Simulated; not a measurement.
# linear Na chain under tension and compression

Wanted: energy, moment and open channels of the linear Na chain from 12 % compression to 30 % stretch.

Main program and level: unnamed code; DFT PBE, plane waves, PAW; relaxation of a chain's period, in the first sound run; inputs show where later runs differ.

## Step 1: The starting structure

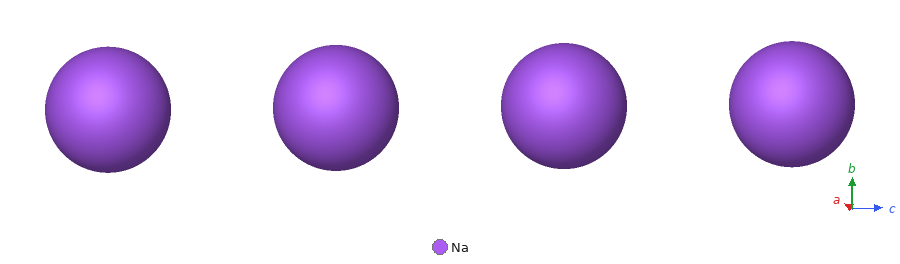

The cell as given, from the side, with the c axis across the page (sodium purple). 1×1×3 cells are drawn. Some periodic images of atoms are drawn too.

The cell holds 1 atom: 1 Na. Cell: a = 7.500 Å, b = 7.500 Å, c = 3.088 Å, α = 90.0°, β = 90.0°, γ = 90.0°. Vacuum lies along a and b. The structure's axis is c.

## Step 2: Relaxing the period

Band widths follow the bond lengths, so the chain is relaxed first. The atoms and the third cell vector are free; the box across stays fixed as vacuum. Moments are seeded so that a magnetic state can form if it lies lower. A Fermi-Dirac smearing is set since the result may be a metal. The pressure printed is a third of the stress's trace over the whole box, vacuum included; only the stress along the axis is relaxed.

The input, input.yaml:

```yaml
crystal:
  lattice:
    - [7.5, 0.0, 0.0]
    - [0.0, 7.5, 0.0]
    - [0.0, 0.0, 3.0876]
  atoms:
    - { symbol: Na, position: [0.5, 0.5, 0.0], spin: 0.5 }
magnetization:
  spin_polarized: true
kpoints:
  mp_grid: { grid: [1, 1, 26] }
scf:
  occupations: { method: fermi_dirac, width: 0.05 }
hamiltonian:
  xc: pbe
relax:
  cell: { fix: [a, b, alpha, beta, gamma] }
  max_steps: 60
```

Started as:

```console
dft run input.yaml --threads 4 --pin off --max-ram 8192MiB --backend cpu --events-out ev --progress --plain --runs-dir out
```

Numbers of over 12 decimals in the logs are rounded to 6 here.

The program printed:

```text
Engine: dft, x86_64-unknown-linux-gnu
Pseudopotentials: kind: paw
Pseudopotential: Na, paw, valence charge 9, recommended cutoff 420 eV (normal), Na.paw
Functional definition: PBE
  parameter kappa = 0.804
  parameter beta = 0.066725
  exchange = pbe_x(kappa = kappa, mu = beta*pi^2/3)
  correlation = pbe_c(beta = beta)
Crystal: 1 atoms, lattice volume = 173.678 Å³
Basis set: ecut = 420 eV, 3395 PW (Γ), exchange–correlation on 108×108×48 points (8 copies of the dense FFT grid, shifted against one another)
Bands: 9, of which v1, the nominal top of the filled ones, is band 5 counted from 1 (4 counted from 0)
Symmetry: 16 space group operations
Space group: P4/mmm (ITA 123), of the structure as read, at distance tolerance 5.6e-5 Å
Magnetic group: BNS 123.339 (UNI 999), of the structure as read, at distance tolerance 5.6e-5 Å
k-points: 14 of 26
Non-local potential: Na, projectors of the file, l = 0: 3, l = 1: 2, l = 2: 1
PAW form: soft (Blöchl's): semilocal exchange-correlation on the pseudo side does not see the compensation charge
PAW one-centre angular grid: Na, 110 points (default); XC on 64 Gauss nodes
Initial density: superposition of atomic densities (neutral atoms: chi_scale 0, normalization atom)
Starting moments: Σ|m| = 0.5 μB on 1 of 1 site
Initial wavefunctions: pseudopotential atomic-orbital guess
Functional: x = pbe(κ = 0.804, μ = 0.219515), c = pbe(β = 0.066725)
iter 1 solved again at ethr=1.01e-4 eV; its pass at ethr=3.10e-3 eV (dr2=9.09e-3 eV) is discarded
SCF iter   1: F=—  HF=-1485.818323 eV  |F-HF|=—  |Δ(HF+E_count)|=         —  Δρ=1.68e-2 (↑1.68e-2 ↓1.58e-2)  dr2=9.38e-3  dr2_m=4.23e-1  M=0.015 μB ∫|m|=0.032 μB  β_m=0.30  ethr=1.01e-4  ⟨swp⟩=1.1  Hψ=2021  notcnv=0
preconditioner: auto → none  [insulator: Δε(μ)=0.205 eV  Ē_g=4.126 eV  σ=0.050 eV  W_gap=0.77  n_scr=8 (ndim 8)  ℏωp=2.8 eV  f_vac=0.529  D(μ)=0.36/eV (n_scr^D=0)  ε∞_Penn≈1.5]
SCF iter   2: F=—  HF=-1485.868448 eV  |F-HF|=—  |Δ(HF+E_count)|=   5.01e-2  Δρ=1.18e-2 (↑1.18e-2 ↓1.14e-2)  dr2=4.63e-3  dr2_m=2.14e-1  M=0.011 μB ∫|m|=0.023 μB  β_m=0.30  ethr=1.01e-4  ⟨swp⟩=2.5  Hψ=379  notcnv=0
SCF iter   3: F=—  HF=-1485.895738 eV  |F-HF|=—  |Δ(HF+E_count)|=   2.73e-2  Δρ=8.40e-3 (↑8.12e-3 ↓8.40e-3)  dr2=1.22e-4  dr2_m=1.09e-1  M=0.007 μB ∫|m|=0.017 μB  β_m=0.30  ethr=5.15e-5  ⟨swp⟩=2.0  Hψ=433  notcnv=0
SCF iter   4: F=—  HF=-1485.907957 eV  |F-HF|=—  |Δ(HF+E_count)|=   1.22e-2  Δρ=5.91e-3 (↑5.87e-3 ↓5.91e-3)  dr2=7.17e-6  dr2_m=5.52e-2  M=0.005 μB ∫|m|=0.012 μB  β_m=0.30  ethr=1.36e-6  ⟨swp⟩=2.0  Hψ=366  notcnv=0
SCF iter   5: F=—  HF=-1485.914122 eV  |F-HF|=—  |Δ(HF+E_count)|=   6.16e-3  Δρ=4.20e-3 (↑4.20e-3 ↓4.19e-3)  dr2=1.98e-6  dr2_m=2.80e-2  M=0.004 μB ∫|m|=0.009 μB  β_m=0.30  ethr=7.96e-8  ⟨swp⟩=2.0  Hψ=381  notcnv=0
SCF iter   6: F=—  HF=-1485.917242 eV  |F-HF|=—  |Δ(HF+E_count)|=   3.12e-3  Δρ=2.99e-3 (↑2.99e-3 ↓2.99e-3)  dr2=1.74e-8  dr2_m=1.43e-2  M=0.003 μB ∫|m|=0.007 μB  β_m=0.30  ethr=2.20e-8  ⟨swp⟩=2.2  Hψ=386  notcnv=0
Mixer restart at iter 6: flushing history
spin-set hold released at iteration 6 (site moments contracting): the magnetisation degrees of freedom join the quasi-Newton model from the next iteration; the mixer history was flushed
SCF iter   7: F=—  HF=-1485.918821 eV  |F-HF|=—  |Δ(HF+E_count)|=   1.58e-3  Δρ=2.14e-3 (↑2.14e-3 ↓2.14e-3)  dr2=7.90e-9  dr2_m=7.26e-3  M=0.002 μB ∫|m|=0.005 μB  β_m=0.65  ethr=1.93e-10  ⟨swp⟩=3.0  Hψ=507  notcnv=0
SCF iter   8: F=—  HF=-1485.920456 eV  |F-HF|=—  |Δ(HF+E_count)|=   1.63e-3  Δρ=2.37e-5 (↑2.37e-5 ↓2.34e-5)  dr2=2.82e-9  dr2_m=8.82e-7  M=0.000 μB ∫|m|=0.000 μB  β_m=0.82  ethr=8.77e-11  ⟨swp⟩=4.7  Hψ=636  notcnv=0
SCF iter   9: F=—  HF=-1485.920457 eV  |F-HF|=—  |Δ(HF+E_count)|=   9.61e-7  Δρ=5.74e-6 (↑5.31e-6 ↓5.74e-6)  dr2=6.62e-10  dr2_m=4.84e-8  M=0.000 μB ∫|m|=0.000 μB  β_m=0.91  ethr=3.14e-11  ⟨swp⟩=3.6  Hψ=637  notcnv=0
SCF iter  10: F=—  HF=-1485.920457 eV  |F-HF|=—  |Δ(HF+E_count)|=   1.40e-7  Δρ=7.40e-7 (↑7.40e-7 ↓6.20e-7)  dr2=1.13e-9  dr2_m=1.64e-10  M=0.000 μB ∫|m|=0.000 μB  β_m=0.77  ethr=7.36e-12  ⟨swp⟩=3.5  Hψ=632  notcnv=0
SCF iter  11: F=—  HF=-1485.920457 eV  |F-HF|=—  |Δ(HF+E_count)|=  4.64e-10  Δρ=2.40e-7 (↑2.31e-7 ↓2.40e-7)  dr2=3.98e-12  dr2_m=8.65e-11  M=0.000 μB ∫|m|=0.000 μB  β_m=0.88  ethr=7.36e-12  ⟨swp⟩=3.0  Hψ=592  notcnv=0
SCF iter  12: F=-1485.920457 eV  HF=-1485.920457 eV  |F-HF|=2.34e-11  |Δ(HF+E_count)|=   1.72e-9  Δρ=2.16e-8 (↑2.06e-8 ↓2.16e-8)  dr2=8.97e-15  dr2_m=7.04e-13  M=0.000 μB ∫|m|=0.000 μB  ethr=1.00e-12  ⟨swp⟩=2.5  Hψ=506  notcnv=0
WARN: the starting moments were not kept: the SCF closed with an absolute magnetisation of 1.1e-6 μB, where they sum to 0.5 μB in size (1 site). That is at most 0.1 of that sum. Measured as dr2_m measures the in/out step, that magnetisation stands 1.2e-13 eV from none, at or under the dr2_threshold of 1.0e-7 eV: it is no larger than a step whose dr2_m would equal this threshold. The system may hold no moment; this SC [...]
SCF 1 converged in 12 iterations: F = -1485.920457 eV  dr2 = 8.97e-15
  greatest PAW one-centre occupation: 0.999 electrons in one spin orbital (limit 2), on the Na atom at site 0 (counted from 0), in its partial waves of l = 0
relax step   1: F+E_penalty+E_count = -1485.92045711 eV  Δ(F+E_penalty+E_count) = +0.000e0 eV  max|allowed force component| = 0.000e0 eV/Å  Δτ_max = 0.0000 Å  P = -0.059 GPa  Ω = 173.678 Å³  fix = [a, b, alpha, beta, gamma]  reactions: a -0.377, b -0.377 GPa  (12 SCF iters, dr2 threshold 1.00e-7 eV, accepted)
Crystal: 1 atoms, lattice volume = 175.344 Å³
Basis set: ecut = 420 eV, 3435 PW (Γ), exchange–correlation on 108×108×48 points (8 copies of the dense FFT grid, shifted against one another)
Initial density: handed on by an earlier stage of this run
Starting moments: Σ|m| = 0.5 μB on 1 of 1 site; this step starts from the density that it was given
Initial wavefunctions: those handed on with the density
iter 1 solved again at ethr=8.76e-8 eV; its pass at ethr=3.10e-3 eV (dr2=7.88e-6 eV) is discarded
SCF iter   1: F=—  HF=-1485.926026 eV  |F-HF|=—  |Δ(HF+E_count)|=         —  Δρ=1.51e-4 (↑1.51e-4 ↓1.38e-4)  dr2=5.59e-6  dr2_m=3.31e-5  M=-0.000 μB ∫|m|=0.001 μB  β_m=0.30  ethr=8.76e-8  ⟨swp⟩=3.2  Hψ=2247  notcnv=0
preconditioner: auto → none  [insulator: Δε(μ)=0.297 eV  Ē_g=4.081 eV  σ=0.050 eV  W_gap=0.90  n_scr=8 (ndim 8)  ℏωp=2.8 eV  f_vac=0.553  D(μ)=0.28/eV (n_scr^D=0)  ε∞_Penn≈1.5]
[...]
preconditioner: auto → none  [insulator: Δε(μ)=0.256 eV  Ē_g=3.830 eV  σ=0.050 eV  W_gap=0.86  n_scr=8 (ndim 8)  ℏωp=2.7 eV  f_vac=0.540  D(μ)=0.41/eV (n_scr^D=0)  ε∞_Penn≈1.5]
SCF iter   2: F=—  HF=-1485.939561 eV  |F-HF|=—  |Δ(HF+E_count)|=   9.25e-4  Δρ=7.61e-5 (↑7.61e-5 ↓7.61e-5)  dr2=1.10e-5  dr2_m=7.88e-13  M=-0.000 μB ∫|m|=0.000 μB  β_m=0.34  ethr=2.02e-6  ⟨swp⟩=1.9  Hψ=358  notcnv=0
SCF iter   3: F=—  HF=-1485.942366 eV  |F-HF|=—  |Δ(HF+E_count)|=   2.80e-3  Δρ=4.71e-5 (↑4.71e-5 ↓4.71e-5)  dr2=1.10e-5  dr2_m=3.70e-13  M=-0.000 μB ∫|m|=0.000 μB  β_m=0.49  ethr=1.22e-7  ⟨swp⟩=2.4  Hψ=372  notcnv=0
SCF iter   4: F=—  HF=-1485.945034 eV  |F-HF|=—  |Δ(HF+E_count)|=   2.67e-3  Δρ=2.66e-5 (↑2.66e-5 ↓2.66e-5)  dr2=1.48e-5  dr2_m=1.64e-13  M=-0.000 μB ∫|m|=0.000 μB  β_m=0.75  ethr=1.22e-7  ⟨swp⟩=2.3  Hψ=368  notcnv=0
SCF iter   5: F=—  HF=-1485.946833 eV  |F-HF|=—  |Δ(HF+E_count)|=   1.80e-3  Δρ=1.03e-5 (↑1.03e-5 ↓1.03e-5)  dr2=5.85e-6  dr2_m=3.93e-14  M=-0.000 μB ∫|m|=0.000 μB  β_m=0.87  ethr=1.22e-7  ⟨swp⟩=2.1  Hψ=364  notcnv=0
SCF iter   6: F=—  HF=-1485.947087 eV  |F-HF|=—  |Δ(HF+E_count)|=   2.54e-4  Δρ=4.48e-6 (↑4.48e-6 ↓4.48e-6)  dr2=1.43e-6  dr2_m=3.30e-14  M=-0.000 μB ∫|m|=0.000 μB  β_m=0.82  ethr=6.50e-8  ⟨swp⟩=1.9  Hψ=332  notcnv=0
SCF iter   7: F=—  HF=-1485.947092 eV  |F-HF|=—  |Δ(HF+E_count)|=   5.22e-6  Δρ=2.52e-6 (↑2.52e-6 ↓2.52e-6)  dr2=4.33e-7  dr2_m=1.58e-15  M=-0.000 μB ∫|m|=0.000 μB  β_m=0.91  ethr=1.59e-8  ⟨swp⟩=1.6  Hψ=270  notcnv=0
SCF iter   8: F=—  HF=-1485.947093 eV  |F-HF|=—  |Δ(HF+E_count)|=   7.48e-7  Δρ=9.18e-7 (↑9.18e-7 ↓9.16e-7)  dr2=4.24e-8  dr2_m=6.70e-15  M=-0.000 μB ∫|m|=0.000 μB  β_m=0.95  ethr=4.81e-9  ⟨swp⟩=1.6  Hψ=270  notcnv=0
SCF iter   9: F=—  HF=-1485.947093 eV  |F-HF|=—  |Δ(HF+E_count)|=   1.31e-7  Δρ=2.79e-7 (↑2.79e-7 ↓2.78e-7)  dr2=5.79e-9  dr2_m=3.15e-15  M=-0.000 μB ∫|m|=0.000 μB  β_m=0.98  ethr=4.71e-10  ⟨swp⟩=1.7  Hψ=272  notcnv=0
SCF iter  10: F=—  HF=-1485.947093 eV  |F-HF|=—  |Δ(HF+E_count)|=   2.83e-8  Δρ=1.67e-7 (↑1.67e-7 ↓1.67e-7)  dr2=2.01e-9  dr2_m=1.38e-15  M=-0.000 μB ∫|m|=0.000 μB  β_m=0.99  ethr=6.44e-11  ⟨swp⟩=1.6  Hψ=270  notcnv=0
SCF iter  11: F=—  HF=-1485.947093 eV  |F-HF|=—  |Δ(HF+E_count)|=   2.86e-9  Δρ=1.34e-8 (↑1.34e-8 ↓1.34e-8)  dr2=1.50e-11  dr2_m=6.06e-18  M=-0.000 μB ∫|m|=0.000 μB  β_m=0.93  ethr=2.23e-11  ⟨swp⟩=1.6  Hψ=270  notcnv=0
SCF iter  12: F=—  HF=-1485.947181 eV  |F-HF|=—  |Δ(HF+E_count)|=   8.81e-5  Δρ=3.36e-7 (↑3.36e-7 ↓3.36e-7)  dr2=3.71e-9  dr2_m=2.67e-19  M=-0.000 μB ∫|m|=0.000 μB  β_m=0.93  ethr=1.00e-12  ⟨swp⟩=6.8  Hψ=927  notcnv=0
SCF iter  13: F=—  HF=-1485.947181 eV  |F-HF|=—  |Δ(HF+E_count)|=  7.94e-10  Δρ=3.34e-7 (↑3.34e-7 ↓3.34e-7)  dr2=3.69e-9  dr2_m=8.07e-19  M=-0.000 μB ∫|m|=0.000 μB  β_m=0.60  ethr=1.00e-12  ⟨swp⟩=1.5  Hψ=266  notcnv=0
SCF iter  14: F=—  HF=-1485.947181 eV  |F-HF|=—  |Δ(HF+E_count)|=   4.57e-9  Δρ=3.28e-7 (↑3.28e-7 ↓3.28e-7)  dr2=3.57e-9  dr2_m=3.90e-17  M=-0.000 μB ∫|m|=0.000 μB  β_m=0.39  ethr=1.00e-12  ⟨swp⟩=1.6  Hψ=270  notcnv=0
SCF iter  15: F=—  HF=-1485.947181 eV  |F-HF|=—  |Δ(HF+E_count)|=   5.91e-9  Δρ=3.37e-7 (↑3.37e-7 ↓3.37e-7)  dr2=3.79e-9  dr2_m=3.05e-17  M=-0.000 μB ∫|m|=0.000 μB  β_m=0.21  ethr=1.00e-12  ⟨swp⟩=1.6  Hψ=270  notcnv=0
SCF iter  16: F=—  HF=-1485.947181 eV  |F-HF|=—  |Δ(HF+E_count)|=   5.86e-8  Δρ=2.13e-7 (↑2.13e-7 ↓2.13e-7)  dr2=1.51e-9  dr2_m=1.59e-15  M=-0.000 μB ∫|m|=0.000 μB  β_m=0.25  ethr=1.00e-12  ⟨swp⟩=2.3  Hψ=288  notcnv=0
SCF iter  17: F=—  HF=-1485.947181 eV  |F-HF|=—  |Δ(HF+E_count)|=   1.14e-8  Δρ=1.77e-7 (↑1.77e-7 ↓1.77e-7)  dr2=1.03e-9  dr2_m=1.87e-15  M=-0.000 μB ∫|m|=0.000 μB  β_m=0.36  ethr=1.00e-12  ⟨swp⟩=1.9  Hψ=276  notcnv=0
SCF iter  18: F=—  HF=-1485.947181 eV  |F-HF|=—  |Δ(HF+E_count)|=   1.99e-8  Δρ=8.97e-8 (↑8.97e-8 ↓8.97e-8)  dr2=2.57e-10  dr2_m=2.11e-15  M=-0.000 μB ∫|m|=0.000 μB  β_m=0.68  ethr=1.00e-12  ⟨swp⟩=2.1  Hψ=282  notcnv=0
SCF iter  19: F=-1485.947181 eV  HF=-1485.947181 eV  |F-HF|=1.24e-10  |Δ(HF+E_count)|=   7.00e-9  Δρ=7.26e-9 (↑7.20e-9 ↓7.26e-9)  dr2=6.22e-13  dr2_m=5.07e-16  M=-0.000 μB ∫|m|=0.000 μB  ethr=1.00e-12  ⟨swp⟩=3.4  Hψ=910  notcnv=0
the starting moments were not kept: the SCF closed with an absolute magnetisation of 3.7e-9 μB, where they sum to 0.5 μB in size (1 site). That is at most 0.1 of that sum. Measured as dr2_m measures the in/out step, that magnetisation stands 7.7e-18 eV from none, at or under the dr2_threshold of 1.0e-11 eV: it is no larger than a step whose dr2_m would equal this threshold.
The SCF converged. Along the directions that its mixing steps explored, a Ritz value of the dielectric operator 1 − χ₀K read negative at each of the last 4 readings (its real part and the size of its imaginary part sum to between -16 and -0.040).
SCF 6 converged in 19 iterations: F = -1485.947181 eV  dr2 = 6.22e-13
relax step   6: F+E_penalty+E_count = -1485.94718147 eV  Δ(F+E_penalty+E_count) = -2.376e-4 eV  max|allowed force component| = 0.000e0 eV/Å  Δτ_max = 0.0000 Å  P = -0.236 GPa  Ω = 189.541 Å³  fix = [a, b, alpha, beta, gamma]  reactions: a -0.359, b -0.359 GPa  stress off target by 1.18e-2 GPa on what of the cell is left free  SCF on the basis re-selected at this cell (its energy is not comparable with the rows above)  (19 SCF iters)
basis re-selected at this cell: Δ(F+E_penalty+E_count) = -2.376e-4 eV, ΔP = +0.004 GPa vs the last step (what re-selecting the basis moved, of the pressure what is left beyond the Pulay correction that the steps carried, after the strain that the cell walked since its last selection, with what the two solves' SCF thresholds leave and, on support functions, any second-order correction that the steps lacked; it is no measure of the basis error at this ecutwfc). This SCF's stress stands 1.18e-2 GPa from its target on what of the cell is left free (relax.cell.stress_tol is 5.00e-2 GPa) and its largest allowed force component is 0.00e0 eV/Å (relax.f_tol is 1.00e-2 eV/Å): [rest of the remark cut]
SCF converged after 19 iterations
Magnetization: -0.0000 μB (4.5000 up, 4.5000 down)
Absolute magnetization: 0.0000 μB (∫|ρ↑−ρ↓|, with the PAW one-centre terms)
Spin contamination: 0.0000 ħ² per cell (⟨S²⟩ above its minimum at these occupations)
Per-site moments (μB) at R_I (Å): [(-1.5779699654825248e-10, 1.389965)]
Free energy (F): -1485.947181 eV
Harris-Foulkes:  -1485.947181 eV  (|F-HF|=1.24e-10)
Internal energy: -1485.943128 eV  (E = F + TS)
E sigma→0 (E₀):  -1485.945155 eV
Entropy (-TS):   -0.004054 eV (-4.054 meV/atom)
Fermi energy:    -2.214251 eV
--- Per-component energies (eV) ---
  E_band       = -279.715656
  E_kinetic    = 119.350082
  E_local      = -1979.769390  (includes V_loc(G=0)·N_el)
  E_nonlocal   = 115.023983
  E_hartree    = 776.922704
  E_xc         = -37.435591
  E_vxc        = -48.057184  (∫ρ·V_xc dr)
  E_paw        = -263.225140  (= ΣΔE_a)
  E_vpaw       = -40.108540  (= ΣTr[D̂ρ^β])
  E_aug_tail   = -0.000032  (compensation charges beyond the density's cutoff)
  E_ewald      = -216.809744
  E_smearing   = -0.004054  (= −TS)
  E_closure    = 0.000000  (closes the sum)
  Σ components = -1485.947181   (vs F -1485.947181, Δ=0.00e0)
--- Forces (eV/Å), atoms counted from 1 ---
  atom   1  Na     0.00000000     0.00000000     0.00000000
  max |Σ_I F_I| component: 1.26e-29 eV/Å
--- Stress (GPa, compression-positive) ---
       -0.359217       0.000000       0.000000
        0.000000      -0.359217       0.000000
        0.000000       0.000000       0.011793
  P = ⅓ Tr σ = -0.2355 GPa (-2.355 kbar)
--- Relaxed structure (5 steps of the walk, 5 accepted, 1 SCFs on fresh bases) ---
  F+E_penalty+E_count = -1485.94718147 eV   max|allowed force component| = 0.000e0 eV/Å   (the final SCF, on the basis selected at the relaxed cell)
  cell:  # Å, volume = 189.5407 Å³
    - [7.5, 0.0, 0.0]
    - [0.0, 7.5, 0.0]
    - [0.0, 0.0, 3.369613]
  atoms:
    - { symbol: Na, position: [0.5, 0.5, 0.0] }
```

The job ended after 9.1 s (4 threads of Intel Xeon 6975P-C (Granite Rapids), shared host; peak memory 0.44 GiB; 17 s of CPU time).

Relaxation path:

| step | energy less that of the first step (eV) | largest force component (eV/Å) | pressure (GPa) | volume (Å³) |
| --- | --- | --- | --- | --- |
| 1 | 0.0000 | 0.0000 | -0.06 | 173.68 |
| 2 | -0.0056 | 0.0000 | -0.08 | 175.34 |
| 3 | -0.0233 | 0.0000 | -0.18 | 183.81 |
| 4 | -0.0264 | 0.0000 | -0.23 | 188.57 |
| 5 | -0.0265 | 0.0000 | -0.24 | 189.54 |
| 6* | -0.0267 | 0.0000 | -0.24 | 189.54 |

Relaxation steps marked * repeat the geometry before them on a plane-wave basis chosen anew for their cell, so energy and pressure can jump there.

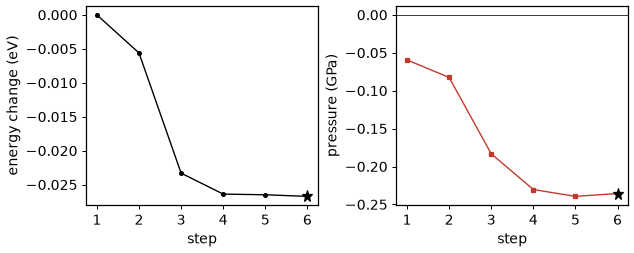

Energy and pressure along the relaxation. Stars mark steps on a basis chosen anew.

| cell as run | before | after | change |
| --- | --- | --- | --- |
| c (Å) | 3.088 | 3.370 | +9.1 % |

The relaxed structure:

```xyz
1
Lattice="7.5000 0.0000 0.0000 0.0000 7.5000 0.0000 0.0000 0.0000 3.3696" Properties=species:S:1:pos:R:3
Na    3.7500    3.7500    0.0000
```

Numbers from this step:

```yaml
energy_at_zero_smearing: -1485.9452 eV
cell_length_along_the_wire: 3.370 Å
```

The cell's length comes to 3.370 Å with no moment.

(Part 1 of 3 ends here.)

[Logs are printed without paths, hosts, clocks, repeated set-up lines and the standing remarks that a program may print on its own settings, such as how far it seeks lower states.]

[Hosts, paths, dates, database ids (printed as entryN), source tags and the programs' standing remarks are cut or masked in the printed files.]
